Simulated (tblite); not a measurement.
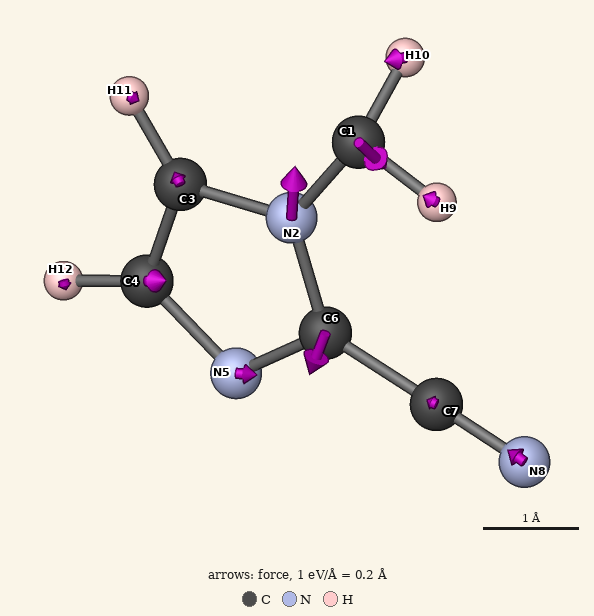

Starting geometry of C5H4N3 (multiplicity 2) with the computed forces as purple arrows. A ball-and-stick model, seen at a tilt.

Computed with GFN2-xTB geometry optimisation, gas phase in tblite. 

Q: Is this structure relaxed? If not, where do the atoms go?

A: It isn't relaxed: the largest force vector, on N2, is 3.51 eV/Å. The final displacements follow the starting forces only in part (cosine between the two patterns 0.35). The atom that moves furthest after the best rigid fit is H10 (0.77 Å). By element the largest moves are H 0.77 Å, C 0.28 Å, N 0.12 Å. Near-neighbour distances that change, for instance: C1–N2 1.438 → 1.330 Å, N2–C6 1.338 → 1.402 Å, N5–C6 1.366 → 1.315 Å, C6–C7 1.446 → 1.397 Å. Bond angles that change, for instance: H9–C1–H10 105.8° → 121.4°, N2–C1–H9 106.6° → 119.2°, N5–C4–H12 128.7° → 120.6°. Over 48 geometry steps the energy falls by 0.979 eV. Cost: 0.35 s on 1 thread of Arm Neoverse N1 (shared host).
